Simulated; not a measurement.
FH₃OSi₂

Input file:

```
crystal:
  periodic: [false, false, false]
  atoms:
    - {symbol: F, position_ang: [0.807531, 1.427900, -0.646302]}
    - {symbol: O, position_ang: [0.584117, 2.478217, 1.781782]}
    - {symbol: Si, position_ang: [0.558220, 1.064218, 0.913657]}
    - {symbol: Si, position_ang: [1.570902, 3.436560, 2.746173]}
    - {symbol: H, position_ang: [1.659842, 0.173298, 1.353507]}
    - {symbol: H, position_ang: [-0.783735, 0.452863, 1.035206]}
    - {symbol: H, position_ang: [2.782452, 2.463824, 2.816544]}
basis:
  gaussian: {orbitals: def2-TZVPD}
hamiltonian: {xc: pbe0}
output: {forces: true, orbitals: {seedname: orbitals}}
```

Run with:

```sh
dft run input.yaml --threads 2 --pin off --max-ram 4350MiB --events-out events.jsonl --progress --plain --runs-dir runs
```

Geometry: B3LYP-D3(BJ)/def2-SVP.

Level of theory: isolated molecule in a Gaussian basis; Kohn-Sham density functional theory, functional PBE0.

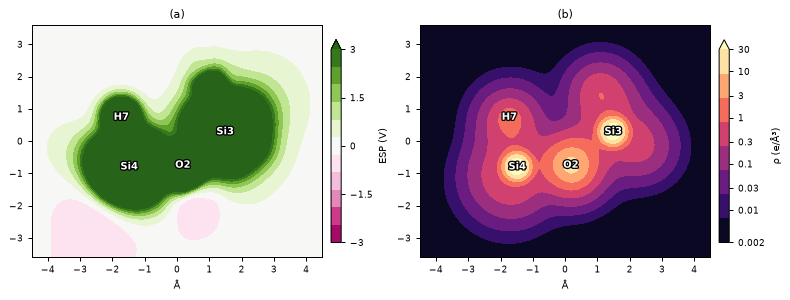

Figure 1. (a) molecular electrostatic potential; (b) electron density on the plane of atoms Si3, O2 and Si4.

Q: What does the map show?

A: The section cuts through O, Si and H sites. Si–O (1.66 Å): the density is about 1.1 e/Å³ at the midpoint. In this plane, outside the dense part of the molecule, the potential is most negative (−0.8 V) near O2.

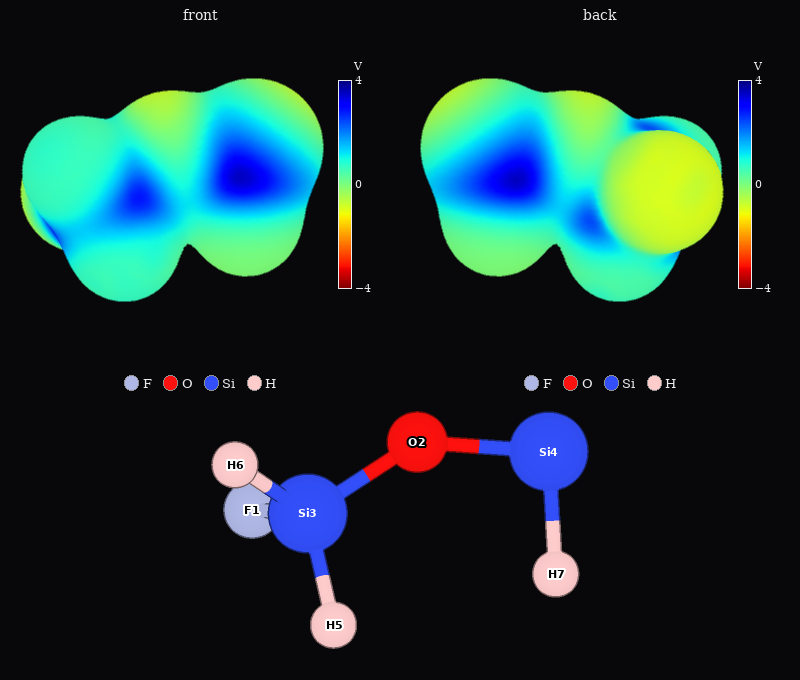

Figure 2. The molecular electrostatic potential painted on the density surface at 0.004 e/bohr³, seen from the front and from behind; the colour scale runs from red (negative) to blue (positive). The bare structure is drawn below in the same view.

Q: Where is the surface potential most negative and most positive?

A: The most negative region (about −0.9 V) lies over F1, the most positive (about +3.4 V) over Si4.

Q: How polar is the molecule by this calculation?

A: Its dipole moment is 1.43 D.

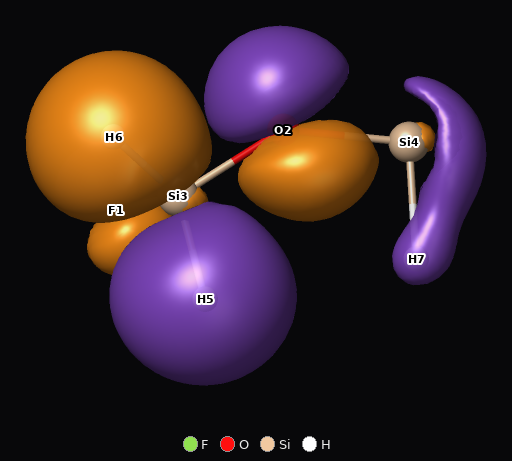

Figure 3. The HOMO−1 at ±0.08 Å⁻³ᐟ² (orange and purple are the two phases), seen across its widest extent.

Q: What is the character of this orbital?

A: Its weight (Hirshfeld) is mainly on Si3 (about 25 %), O2 (about 25 %), H5 (about 20 %), H6 (about 20 %) and Si4 (about 5 %). Its energy is −9.44 eV.

Timing: the run behind this (7 atoms in its input) needed 5.4 s on 2 threads of Arm Neoverse V2. The host was shared with other jobs. The program was a development build.
